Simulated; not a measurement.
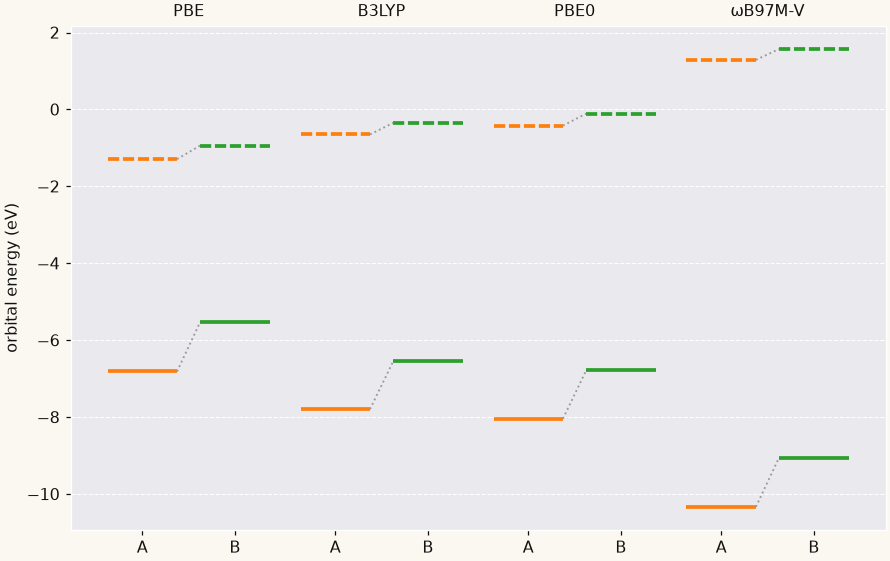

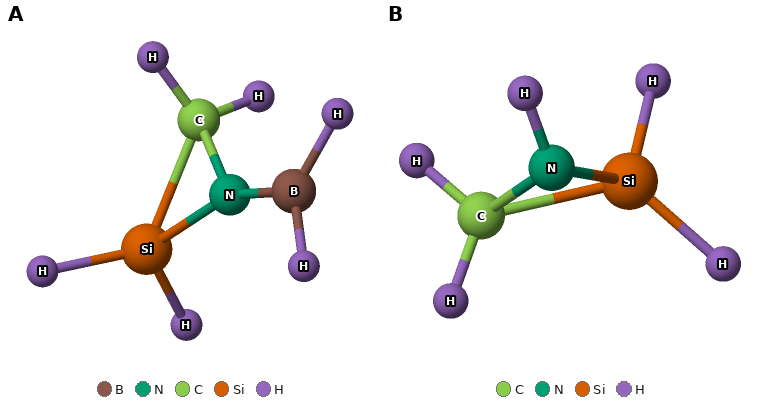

One change: A, CH₆BNSi (SMILES BN1C[SiH2]1), becomes B, CH₅NSi (SMILES C1N[SiH2]1). BH₂ on N is replaced by H. HOMO (solid) and LUMO (dashed) computed in def2-TZVPP at PBE0-D4/def2-TZVP geometries, both minima by their frequencies, gas phase. Empty levels above zero depend strongly on the basis.

What does the change do to HOMO and LUMO?

PBE: the HOMO rises by 1.29 eV, the LUMO rises by 0.35 eV, and the separation goes from 5.52 to 4.59 eV. B3LYP: the HOMO rises by 1.24 eV, the LUMO rises by 0.30 eV, and the separation goes from 7.14 to 6.20 eV. PBE0: the HOMO rises by 1.25 eV, the LUMO rises by 0.31 eV, and the separation goes from 7.62 to 6.68 eV. ωB97M-V: the HOMO rises by 1.28 eV, the LUMO rises by 0.28 eV, and the separation goes from 11.62 to 10.62 eV.

Do the functionals agree on the effect?

They agree on the direction for both levels; the HOMO shift lies between 1.24 and 1.29 eV and the LUMO shift between 0.28 and 0.35 eV, while the separations themselves differ by up to 6.1 eV between functionals.
